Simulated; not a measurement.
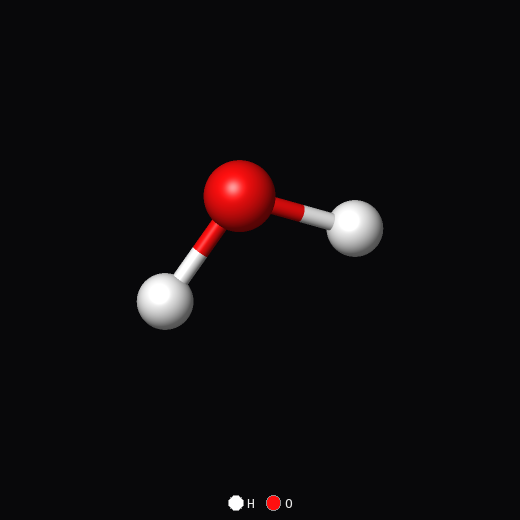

Rendered structure (ball-and-stick style). Every bond is drawn as one stick, whatever its order.

Describe the molecule.

The molecule is H₂O. The point group is C2v. Coordination: 1 O bent.

The parts below concern this one geometry. Atoms keep their numbers from picture to picture. The computed structure is the end point of a PBE0-D4/def2-TZVP optimisation.

**Shape**

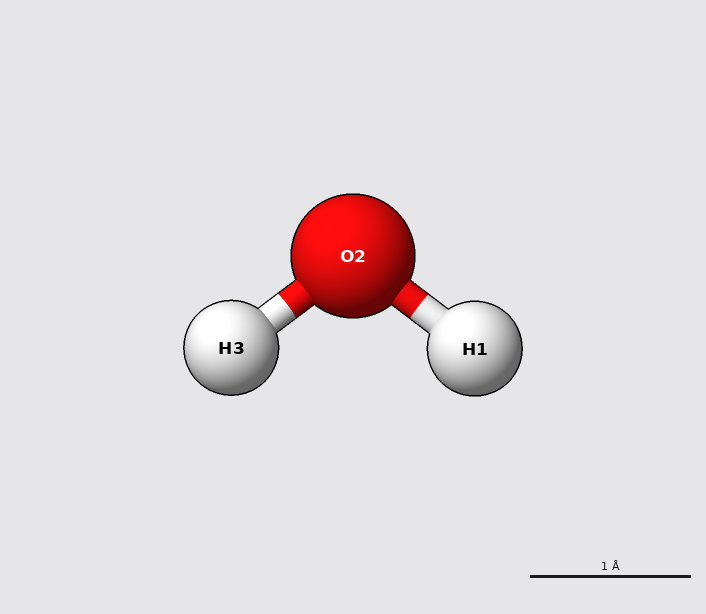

Numbered structure.

Which atoms are bonded, and how long are the bonds?

```tsv
bond	length (Å)
H1–O2	0.960
O2–H3	0.960
```

**Dipole moment**

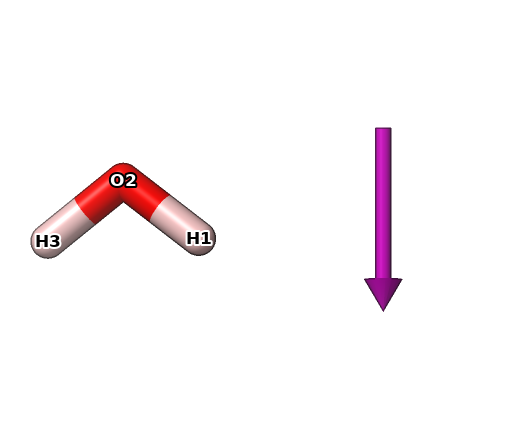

The arrow beside the molecule shows the direction of the dipole moment, from the negative to the positive end (its length means nothing). Level of theory: RKS PBE0-D4/def2-TZVP.

**Estimate the dipole moment.**

2.07 D; it points from the side of O2 to the side of H1, H3 (the outermost atoms at the two ends).

**Electronic properties**

Properties computed with RKS PBE0-D4/def2-TZVPP.

**Estimate the LUMO energy (Kohn–Sham orbital).**

0.85 eV.

**What is the HOMO energy (Kohn–Sham orbital)?**

−8.90 eV.

**Charges**

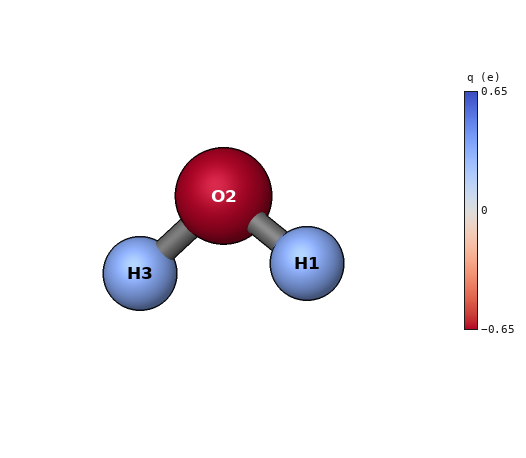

Atoms are coloured by their Mulliken charges. Level of theory: RKS PBE0-D4/def2-TZVP.

Give the Mulliken charges atom by atom.

```csv
atom,value (e)
H1,0.32
O2,−0.65
H3,0.32
```

Mulliken values depend strongly on the basis set and can even reverse the polarity of a bond.

Wall times with 3 atoms in the input: PBE0-D4/def2-TZVPP, 0.15 s; PBE0-D4/def2-TZVP vibrational analysis, 0.45 s; PBE0-D4/def2-TZVP relaxation, 0.5 s. They ran on 8 threads of Arm Neoverse V2. Launch command: `dft run in.yaml --threads 8 --pin off --events-out ev --progress --plain --max-ram 19148MiB`. The times give a sense of scale, and aren't a controlled comparison. The hosts were shared with other jobs. The program was a development build.
